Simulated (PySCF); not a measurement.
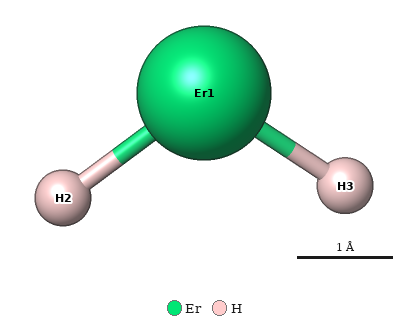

The structure as given in the input (ball-and-stick view, seen at an oblique angle; atoms are numbered from 1 in the order of the input). Sticks mark near contacts.

Run report: ErH2 (charge +1), single-point calculation

The run: single-point calculation of ErH2, charge +1. Method and program: RKS PBE0, Er lcecp-1-SVP with ECP57, H def2-SVP; non-relativistic Hamiltonian with a scalar-relativistic core potential; density fitting (PySCF 2.14.0).

It belongs to a series of runs on one base structure; here: the relaxed geometry in its symmetry frame.

The input
```python
mol = gto.M(atom='''
Er     0.00000     0.00000    -0.01389
H      1.49211    -0.00000     1.14321
H     -1.49211     0.00000     1.14321''',
    basis={'Er': 'lcecp-1-SVP', 'H': 'def2-SVP'},
    ecp={'Er': 'lcecp-1-SVP'},
    charge=1, spin=0)
mf = dft.RKS(mol, xc='PBE0')
mf.grids.atom_grid = (50, 194)  # f atoms: at least (60, 302), unpruned
mf = mf.density_fit()  # Er AutoAux, H def2-universal-JKFIT
mf.conv_tol = 1e-08; mf.max_cycle = 55
mf.kernel(dm0)
```

The script is an equivalent of the set-up of the self-consistent field. The run itself was carried out by a driver, which started from the orbitals of the step before it where there was one and computed the further properties.

Run on 2 threads of Intel Xeon @ 2.90GHz (Ice Lake), 16 GiB of memory available, shared host.

Run as:
```bash
OMP_NUM_THREADS=2 python <driver script>
```

The program's output
```
init E= -38.7758398909712
  HOMO = -0.522043087686482  LUMO = -0.310188681459227  gap/eV = 5.76485
cycle= 1 E= -39.0555625763648  delta_E= -0.28  |g|= 0.312  |ddm|= 1.71
  HOMO = -0.440432911309022  LUMO = -0.322708595246871  gap/eV = 3.20344
cycle= 2 E= -39.062765429579  delta_E= -0.0072  |g|= 0.293  |ddm|= 1.32
  HOMO = -0.469457922830733  LUMO = -0.289777936127499  gap/eV = 4.88934
cycle= 3 E= -39.1009304869964  delta_E= -0.0382  |g|= 0.0186  |ddm|= 0.712
  HOMO = -0.473885847390432  LUMO = -0.291663839489213  gap/eV = 4.95851
cycle= 4 E= -39.1010404583947  delta_E= -0.00011  |g|= 0.00331  |ddm|= 0.0243
  HOMO = -0.47344522045484  LUMO = -0.291946514699724  gap/eV = 4.93883
cycle= 5 E= -39.1010457564461  delta_E= -5.3e-06  |g|= 0.00085  |ddm|= 0.00784
  HOMO = -0.473169037549817  LUMO = -0.291748963729887  gap/eV = 4.93669
cycle= 6 E= -39.1010460359671  delta_E= -2.8e-07  |g|= 8.64e-05  |ddm|= 0.00231
  HOMO = -0.473143071917576  LUMO = -0.291739720039416  gap/eV = 4.93624
cycle= 7 E= -39.1010460529899  delta_E= -1.7e-08  |g|= 1.71e-05  |ddm|= 0.000726
  HOMO = -0.473135446899209  LUMO = -0.291735171109856  gap/eV = 4.93615
cycle= 8 E= -39.1010460535242  delta_E= -5.34e-10  |g|= 1.71e-06  |ddm|= 0.000148
  HOMO = -0.473135819909473  LUMO = -0.291734989957372  gap/eV = 4.93617
Extra cycle  E= -39.1010460535267  delta_E= -2.52e-12  |g|= 1.01e-06  |ddm|= 7.04e-06
converged SCF energy = -39.1010460535267
```

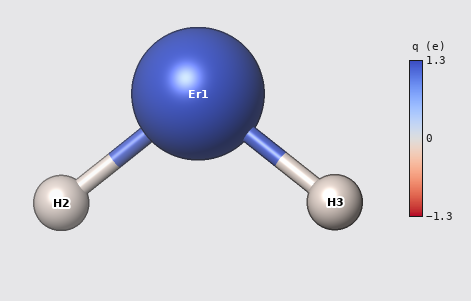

Mulliken charges, as the colour of each atom (ball-and-stick view, seen at a tilt; atoms are numbered from 1 in the order of the input). By element: Er +1.19 and H −0.10 e.

Summary

```json
{"quantity": "outcome", "value": "converged"}
{"quantity": "total energy", "value": "−39.101046 hartree"}
{"quantity": "HOMO", "value": "−12.87 eV"}
{"quantity": "LUMO", "value": "−7.94 eV"}
{"quantity": "peak memory", "value": "0.38 GiB"}
```

Cost: the PySCF run behind this (3 atoms in its input) took 0.3 s of wall time on 2 threads of Intel Xeon Platinum 8375C (Ice Lake). The machine was shared, so the time is rough.
